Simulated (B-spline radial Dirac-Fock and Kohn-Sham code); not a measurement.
The fermium atom, configuration [Rn] 5f12 7s2. Level of theory: Thomson × f² and Klein–Nishina × S on Dirac–Fock densities, without anomalous dispersion; calculated with a B-spline radial code.

Predict the main features of the following plot. Coherent and incoherent photon scattering cross sections against photon energy, computed at the marked points and joined by straight lines.

Coherent scattering falls from 6400 b at 1.00 keV to 1.91 b at 1.00 MeV. Incoherent scattering is largest at 100 keV among the points computed (40.4 b), and it overtakes the coherent part between 200 keV and 500 keV.

The computed plot:

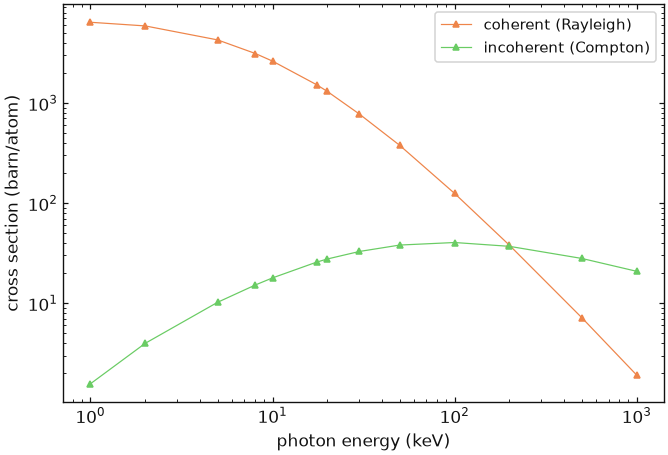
